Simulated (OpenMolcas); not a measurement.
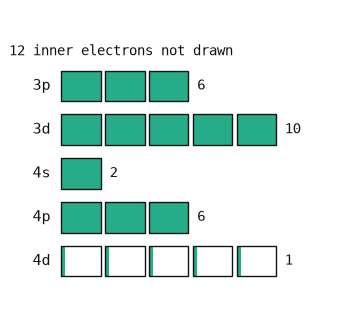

The outer shells of the leading configuration of the lowest level: a box for each of the 2l + 1 orbitals, shaded by the share of the shell that is filled, with the electron count at the right.

# Multiconfigurational calculation, with input and output: Nb⁴⁺ complex

Nb⁴⁺ with 6 ligands (F; octahedron, 1.99 Å), neutralised by 6 outer point charges of +0.33 e, whose field is part of the energies. Computed at this level: state-averaged SS-CASPT2, IPEA shift 0, imaginary shift 0.1 hartree, closed shells 4s 4p of the metal and the valence shells of the ligands correlated, active space 1 electron in the shell 4d, basis ANO-RCC-VDZP on the metal and ANO-RCC-VDZP on the ligands, DKH2 scalar Hamiltonian, spin-orbit coupling by RASSI with atomic mean-field integrals (OpenMolcas).

## Input
```
&GATEWAY
Coord
7

Nb 0.0 0.0 0.0
F 1.990000 0.000000 0.000000
F 0.000000 1.990000 0.000000
F -1.990000 0.000000 0.000000
F 0.000000 -1.990000 0.000000
F 0.000000 0.000000 1.990000
F 0.000000 0.000000 -1.990000
Basis=Nb.ANO-RCC-VDZP,F.ANO-RCC-VDZP
Group=XYZ
NoMove
AngMom=0.0 0.0 0.0
AMFI
RICD
XField
3 Angstrom 0
5.190000 0.000000 0.000000 0.333333
0.000000 5.190000 0.000000 0.333333
0.000000 0.000000 5.190000 0.333333
&SEWARD
&RASSCF
FileOrb=start.orb
Symmetry=1
Spin=2
nActEl=1 0 0
Inactive=24 24
Ras2=5 0
CIRoot=5 5 1
SDav=5
CIMx=300
Iter=150 100
PrWF=0.3
OrbListing=Nothing
MaxOrb=0
LevShft=1.0
>>> COPY $Project.JobIph JOB001
&RASSI
NrOfJobIphs=1 5
1 2 3 4 5
IphNames
JOB001
EJob
SpinOrbit
DIPRint=1.0
SOCoupling=1000.0
Subsets=2
Property=9
'ANGMOM' 1 'ANGMOM' 2 'ANGMOM' 3 'MLTPL  1' 1 'MLTPL  1' 2 'MLTPL  1' 3
'AMFI' 1 'AMFI' 2 'AMFI' 3
SOProperty=3
'ANGMOM' 1 'ANGMOM' 2 'ANGMOM' 3
>>> COPY JOB001 $Project.JobIph
&CASPT2
Multistate=5 1 2 3 4 5
NoMult
Frozen=11 9
IPEA=0.0
Imaginary=0.1
MaxIter=60
WThr=0.0 0.3 0.05
PrWF=0.5
NoMix
```

The file start.orb holds starting orbitals from an earlier step. A driver script formed the levels outside the program, from RASSI's spin-orbit matrix and the CASPT2 energies (for multi-state variants, the effective Hamiltonian), averaged over the components of each term or state. The log and the time are those of the CASPT2 step.

Hardware: 1 thread of AMD EPYC (Zen 3), 128 GiB of memory available, shared host.

Run as:
```bash
OMP_NUM_THREADS=1 MOLCAS_MEM=2457 MOLCAS_PROJECT=a pymolcas a.inp > a.log  # once for each step of the input, in one work folder
```

## Output (extracts)
```
--- CASPT2 ---
Orbital specifications:
      -----------------------

      Symmetry species                           1   2
                                                ag  au
      Frozen orbitals                           11   9
      Inactive orbitals                         13  15
      Active orbitals                            5   0
      Secondary orbitals                        34  40
      Deleted orbitals                           0   0
      Number of basis functions                 63  64
Type of calculation                        SS-CASPT2
      Fock operator                              state-specific
      IPEA shift                                 0.00
      Real shift                                 0.00
      Imaginary shift                            0.10
      The input orbitals will be transformed to quasi-canonical
Reference energy:       -4414.9886330783
      E2 (Non-variational):      -1.5564993000
      Shift correction:          -0.0012666022
      E2 (Variational):          -1.5577659023
      Total energy:           -4416.5463989806
      Residual norm:              0.0000004408
      Reference weight:           0.71374
      Contributions to the CASPT2 correlation energy
      Active & Virtual Only:         -0.0000000037
      One Inactive Excited:          -0.0566635305
      Two Inactive Excited:          -1.4998357658
Reference energy:       -4414.9886330783
      E2 (Non-variational):      -1.5564991637
      Shift correction:          -0.0012666003
      E2 (Variational):          -1.5577657641
      Total energy:           -4416.5463988423
      Residual norm:              0.0000004408
      Reference weight:           0.71374
      Contributions to the CASPT2 correlation energy
      Active & Virtual Only:         -0.0000000037
      One Inactive Excited:          -0.0566634837
      Two Inactive Excited:          -1.4998356763
::    CASPT2 Root  1     Total energy:  -4416.54639898
::    CASPT2 Root  2     Total energy:  -4416.54639884
::    CASPT2 Root  3     Total energy:  -4416.54639916
::    CASPT2 Root  4     Total energy:  -4416.40596817
::    CASPT2 Root  5     Total energy:  -4416.40597202
```

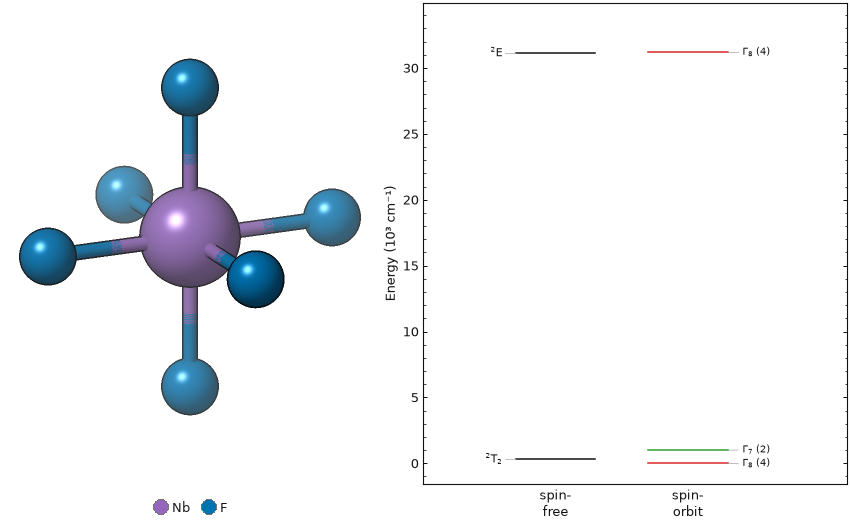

Nb⁴⁺ (4d) with 6 ligands, F⁻, at 1.99 Å (arrangement: octahedron, Oh), neutralised by outer point charges of +0.33 e, and its levels. Labels give the representation in O, Td, D4 or D3 as the site allows (double group for half-integer spin) where it could be assigned and, in brackets, the degeneracy; spin-free states, where drawn, share the zero of the spin-orbit levels. The ground level is Γ₈, 4-fold degenerate, 100 % from states of spin multiplicity 2. The next level lies at 996 cm⁻¹ (Γ₇). The lowest spin-free state is ²T₂; of the same spin there follows at 30,800 cm⁻¹ (²E) above it. A ligand-field fit to the spin-free states gives |10Dq| = 30,800 cm⁻¹.

## Key numbers

- outcome: converged
- energy of the lowest spin-free term: −4416.54640 hartree
- energy of the lowest spin-orbit level: −4416.54798 hartree
- CASPT2 correlation energy: −1.5578 hartree
- largest spread among components of a term: 0.8 cm⁻¹
- lowest reference weight: 0.712
- wall time: 10 s
- peak memory: 0.38 GiB

## Notes

Caveats: covalent bonds, ligand orbitals missing from the active space; distances are set from ionic radii, not optimised.
